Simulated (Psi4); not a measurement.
## Single-point calculation of CH₅FOSn

- system: CH₅FOSn
- method: PBE0/def2-TZVP, RKS, dispersion D4, core potentials def2 (Psi4 1.11)

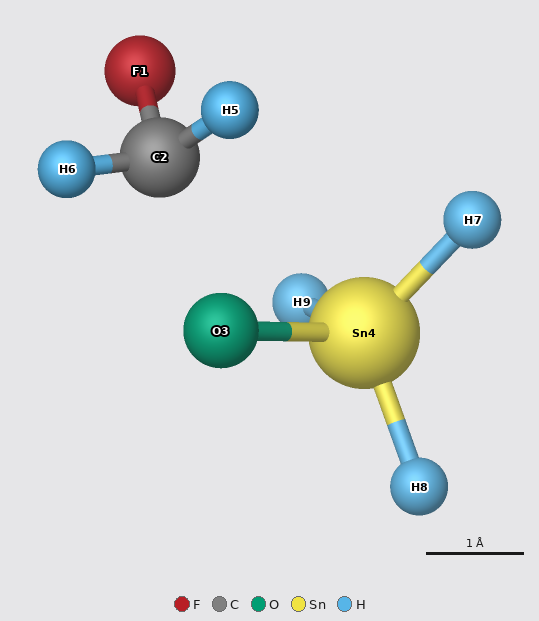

*The structure (ball-and-stick view, seen at a tilt; atoms are numbered from 1 in the order of the input). Sticks mark near contacts.*

Bond lengths as drawn: C–F 1.40 Å, C–H 1.10 Å, H–Sn 1.70 Å and O–Sn 1.99 Å.

## Summary

```csv
quantity,value
outcome,converged
total energy,−430.227576 hartree
dispersion energy,−0.004601 hartree
basis functions,173
HOMO,−7.65 eV
LUMO,−2.23 eV
dipole moment,1.65 D
hardware,"1 thread of AMD EPYC (Zen 3), 128 GiB of memory available, shared host"
wall time,17 s
peak memory,1 GiB
```

## Input (input.inp)
```
memory 1.6 GB

molecule geom {
  F     -1.65262219     4.28762606     0.70463352
  C     -2.96541493     2.04244245     1.17007306
  O     -1.39083843    -0.87569909    -0.76533908
  Sn     2.34193759    -1.32564288    -0.60414544
  H     -2.90362088     1.79280963     3.23270913
  H     -4.90729749     2.34196404     0.52019625
  H      3.19382612    -0.73756011     2.44681739
  H      2.66035644    -4.40892002    -1.44620740
  H      3.69157998     0.68615956    -2.71062315
  units au
  symmetry c1
}

set reference rks

result = energy('pbe0-d4/def2-TZVP')
```

Run as:
```bash
psi4 -n 1 input.inp input.out
```

## What the program printed
```
Psi4 1.11 release

   => Loading Basis Set <=

    Name: DEF2-TZVP
    Role: ORBITAL
    Keyword: BASIS

    !!!  WARNING: ECP capability is in beta. Please check occupations closely.  !!!

   => PBE0-D4(BJ,EEQ)ATM: Empirical Dispersion <=

        a1 =       0.400856
        a2 =       5.029288
       alp =      16.000000
        s6 =       1.000000
        s8 =       1.200655
        s9 =       1.000000
        ga =       3.000000
        gc =       2.000000
        wf =       6.000000

         ---------------------------------------------------------
                                   SCF
                              RKS Reference
                        1 Threads,   1525 MiB Core
         ---------------------------------------------------------

  ==> Geometry <==

    Molecular point group: c1
    Full point group: C1

    Geometry (in Bohr), charge = 0, multiplicity = 1:

       Center              X                  Y                   Z               Mass
    ------------   -----------------  -----------------  -----------------  -----------------
         F           -2.777022622754     4.679140921052     1.025646399079    18.998403162730
         C           -4.089815362754     2.433957311052     1.491085939079    12.000000000000
         O           -2.515238862754    -0.484184228948    -0.444326200921    15.994914619570
         SN           1.217537157246    -0.934128018948    -0.283132560921   119.902201630000
         H           -4.028021312754     2.184324491052     3.553722009079     1.007825032230
         H           -6.031697922754     2.733478901052     0.841209129079     1.007825032230
         H            2.069425687246    -0.346045248948     2.767830269079     1.007825032230
         H            1.535956007246    -4.017405158948    -1.125194520921     1.007825032230
         H            2.567179547246     1.077674421052    -2.389610270921     1.007825032230

  Running in c1 symmetry.

  Rotational constants: A =      0.33832  B =      0.04782  C =      0.04381 [cm^-1]
  Rotational constants: A =  10142.49138  B =   1433.69929  C =   1313.30968 [MHz]
  Nuclear repulsion =  193.120459143876872

  Charge       = 0
  Multiplicity = 1
  Electrons    = 50
  Nalpha       = 25
  Nbeta        = 25

  ==> Algorithm <==

  SCF Algorithm Type is DF.
  DIIS enabled.
  MOM disabled.
  Fractional occupation disabled.
  Guess Type is SAD.
  Energy threshold   = 1.00e-06
  Density threshold  = 1.00e-06
  Integral threshold = 1.00e-12

  ==> Primary Basis <==

  Basis Set: DEF2-TZVP
    Blend: DEF2-TZVP
    Number of shells: 69
    Number of basis functions: 173
    Number of Cartesian functions: 197
    Spherical Harmonics?: true
    Max angular momentum: 3

  Core potential: DEF2-TZVP
    Number of shells: 4
    Number of ECP primitives: 18
    Number of ECP core electrons: 28
    Max angular momentum: 3

  ==> DFT Potential <==

   => LibXC <=

    Version 7.1.2

   => Composite Functional: PBE0-D4BJEEQATM <=

    PBE0-d4bjeeqatm Hyb-GGA Exchange-Correlation Functional

    Deriv               =              1
    GGA                 =           TRUE
    Meta                =          FALSE

    Exchange Hybrid     =           TRUE
    MP2 Hybrid          =          FALSE

   => Exchange Functionals <=

    0.7500   Perdew, Burke & Ernzerhof

   => Exact (HF) Exchange <=

    0.2500               HF

   => Correlation Functionals <=

    1.0000   Perdew, Burke & Ernzerhof

   => LibXC Density Thresholds  <==

    XC_HYB_GGA_XC_PBEH:  1.00E-15

   => Molecular Quadrature <=

    Radial Scheme          =       TREUTLER
    Pruning Scheme         =           NONE
    Nuclear Scheme         =       TREUTLER

    Blocking Scheme        =         OCTREE
    BS radius alpha        =              1
    Pruning alpha          =              1
    Radial Points          =             75
    Spherical Points       =            302
    Total Points           =         196062
    Total Blocks           =           1517
    Max Points             =            256
    Max Functions          =            164
    Weights Tolerance      =       1.00E-15

   => Loading Basis Set <=

    Name: (DEF2-TZVP AUX)
    Role: JKFIT
    Keyword: DF_BASIS_SCF

  ==> Integral Setup <==

  DFHelper Memory: AOs need 0.123 GiB; user supplied 0.472 GiB.
  SCF_SUBTYPE=INCORE selected. In-core MEM_DF algorithm will be used.
  Using in-core AOs.

  ==> MemDFJK: Density-Fitted J/K Matrices <==

    J tasked:                   Yes
    K tasked:                   Yes
    wK tasked:                   No
    Memory [MiB]:               483
    Algorithm:                 Core
    Schwarz Cutoff:           1E-12
    Mask sparsity (%):       5.5465
    Fitting Condition:        1E-10

   => Auxiliary Basis Set <=

  Basis Set: (DEF2-TZVP AUX)
    Blend: DEF2-UNIVERSAL-JKFIT
    Number of shells: 151
    Number of basis functions: 537
    Number of Cartesian functions: 684
    Spherical Harmonics?: true
    Max angular momentum: 5

  Cached 100.0% of DFT collocation blocks in 0.645 [GiB].

  Minimum eigenvalue in the overlap matrix is 2.4024329383E-03.
  Reciprocal condition number of the overlap matrix is 3.9469636789E-04.
    Using symmetric orthogonalization.

  ==> Pre-Iterations <==

  SCF Guess: Superposition of Atomic Densities via on-the-fly atomic UHF (no occupation information).

 WARNING: Atomic UHF is not converging! Try casting from a smaller basis or call Rob at CCMST.
   -------------------------
    Irrep   Nso     Nmo
   -------------------------
     A        173     173
   -------------------------
    Total     173     173
   -------------------------

  ==> Iterations <==

                           Total Energy        Delta E     RMS |[F,P]|

   @DF-RKS iter SAD:  -428.29157309269686   -4.28292e+02   0.00000e+00
   @DF-RKS iter   1:  -429.84121508208210   -1.54964e+00   5.33984e-03 ADIIS/DIIS
   @DF-RKS iter   2:  -426.46647419210836    3.37474e+00   1.38511e-02 ADIIS/DIIS
   @DF-RKS iter   3:  -430.14156082050403   -3.67509e+00   2.60460e-03 ADIIS/DIIS
   @DF-RKS iter   4:  -430.21315522118533   -7.15944e-02   1.18184e-03 ADIIS/DIIS
   @DF-RKS iter   5:  -430.22586034967111   -1.27051e-02   3.50955e-04 ADIIS/DIIS
   @DF-RKS iter   6:  -430.22714090538079   -1.28056e-03   1.87640e-04 ADIIS/DIIS
   @DF-RKS iter   7:  -430.22749507557717   -3.54170e-04   7.97624e-05 DIIS
   @DF-RKS iter   8:  -430.22757462029494   -7.95447e-05   9.97325e-06 DIIS
   @DF-RKS iter   9:  -430.22757551183861   -8.91544e-07   1.54525e-06 DIIS
   @DF-RKS iter  10:  -430.22757553589105   -2.40524e-08   5.43669e-07 DIIS
  Energy and wave function converged.

  ==> Post-Iterations <==

   Electrons on quadrature grid:
      Ntotal   =   50.0000224537 ; deviation = 2.245e-05

    Orbital Energies [Eh]
    ---------------------

    Doubly Occupied:

       1A    -24.799519     2A    -19.199597     3A    -10.387363
       4A     -5.144278     5A     -3.477763     6A     -3.476273
       7A     -3.475668     8A     -1.259397     9A     -1.054913
      10A     -1.043391    11A     -1.042759    12A     -1.039120
      13A     -1.038618    14A     -0.898294    15A     -0.730717
      16A     -0.539336    17A     -0.536538    18A     -0.519291
      19A     -0.484094    20A     -0.399763    21A     -0.360033
      22A     -0.349504    23A     -0.338550    24A     -0.302958
      25A     -0.281049

    Virtual:

      26A     -0.082086    27A      0.000839    28A      0.021646
      29A      0.047189    30A      0.052534    31A      0.066765
      32A      0.081272    33A      0.097344    34A      0.107564
      35A      0.118499    36A      0.145260    37A      0.190926
      38A      0.203772    39A      0.207376    40A      0.232789
      41A      0.279265    42A      0.294303    43A      0.309299
      44A      0.317388    45A      0.353714    46A      0.360864
      47A      0.390469    48A      0.427793    49A      0.434776
      50A      0.440011    51A      0.475732    52A      0.525692
      53A      0.533485    54A      0.568493    55A      0.629117
      56A      0.652633    57A      0.664384    58A      0.691825
      59A      0.696362    60A      0.714112    61A      0.726174
      62A      0.742442    63A      0.773001    64A      0.798164
      65A      0.824397    66A      0.870799    67A      0.884907
      68A      0.911794    69A      0.915548    70A      0.961792
      71A      0.973956    72A      0.997448    73A      1.016844
      74A      1.034837    75A      1.111406    76A      1.154113
      77A      1.186537    78A      1.198849    79A      1.208810
      80A      1.355723    81A      1.423181    82A      1.477357
      83A      1.522750    84A      1.615280    85A      1.641456
      86A      1.653629    87A      1.663256    88A      1.679836
      89A      1.710090    90A      1.748487    91A      1.765936
      92A      1.793495    93A      1.798400    94A      1.803806
      95A      1.862229    96A      1.909243    97A      1.943072
      98A      1.985211    99A      2.098790   100A      2.189013
     101A      2.192354   102A      2.220977   103A      2.227760
     104A      2.239575   105A      2.260680   106A      2.295250
     107A      2.325075   108A      2.389830   109A      2.393416
     110A      2.408565   111A      2.433776   112A      2.437122
     113A      2.449368   114A      2.458479   115A      2.485921
     116A      2.663508   117A      2.679088   118A      2.704302
     119A      2.726675   120A      2.741015   121A      2.827806
     122A      2.841859   123A      2.889155   124A      2.975324
     125A      2.991521   126A      3.087717   127A      3.128264
     128A      3.151645   129A      3.189695   130A      3.237280
     131A      3.331814   132A      3.372689   133A      3.441898
     134A      3.528659   135A      3.664135   136A      3.681708
     137A      3.751291   138A      3.818911   139A      4.134710
     140A      4.254798   141A      5.022112   142A      5.199449
     143A      5.204914   144A      5.227972   145A      5.242739
     146A      5.260853   147A      5.298644   148A      5.377248
     149A      6.367827   150A      6.423303   151A      6.474942
     152A      6.706889   153A      6.778754   154A      6.870274
     155A      6.871441   156A      6.932047   157A      6.946887
     158A      7.158896   159A      7.184985   160A      7.233247
     161A      8.327088   162A      8.344060   163A      8.721405
     164A      8.734592   165A      8.991810   166A     22.030984
     167A     36.462157   168A     36.939807   169A     36.949860
     170A     37.004896   171A     43.438660   172A     57.063703
     173A    113.661077

    Final Occupation by Irrep:
              A
    DOCC [    25 ]
    NA   [    25 ]
    NB   [    25 ]

  @DF-RKS Final Energy:  -430.22757553589105

   => Energetics <=

    Nuclear Repulsion Energy =            193.1204591438768716
    One-Electron Energy =               -1058.6892974297315959
    Two-Electron Energy =                 468.7953330153748084
    DFT Exchange-Correlation Energy =     -33.4494693827882088
    Empirical Dispersion Energy =          -0.0046008826228926
    VV10 Nonlocal Energy =                  0.0000000000000000
    Total Energy =                       -430.2275755358910487

Computation Completed

Properties will be evaluated at   0.000000,   0.000000,   0.000000 [a0]

Properties computed using the SCF density matrix

 Multipole Moments:

 ------------------------------------------------------------------------------------
     Multipole            Electronic (a.u.)      Nuclear  (a.u.)        Total (a.u.)
 ------------------------------------------------------------------------------------

 L = 1.  Multiply by 2.5417464519 to convert [e a0] to [Debye]
 Dipole X            :         46.6916653          -46.7553472           -0.0636820
 Dipole Y            :        -33.7325832           33.9237493            0.1911661
 Dipole Z            :        -11.4250067           12.0417639            0.6167572
 Magnitude           :                                                    0.6488369

 ------------------------------------------------------------------------------------

	total time  =         15 seconds =       0.25 minutes

    Psi4 run time: 0:00:15.14
```

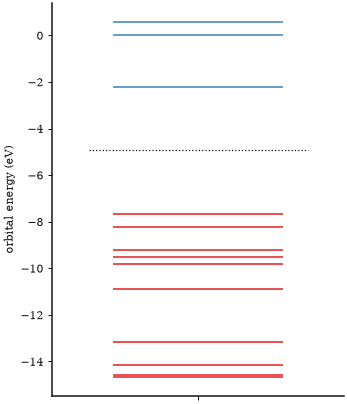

*Orbital energies near the frontier; the dotted line parts filled from empty levels, and levels within 0.02 eV of each other stand side by side.*

Highest filled −7.65 eV, lowest empty −2.23 eV, 5.42 eV apart.
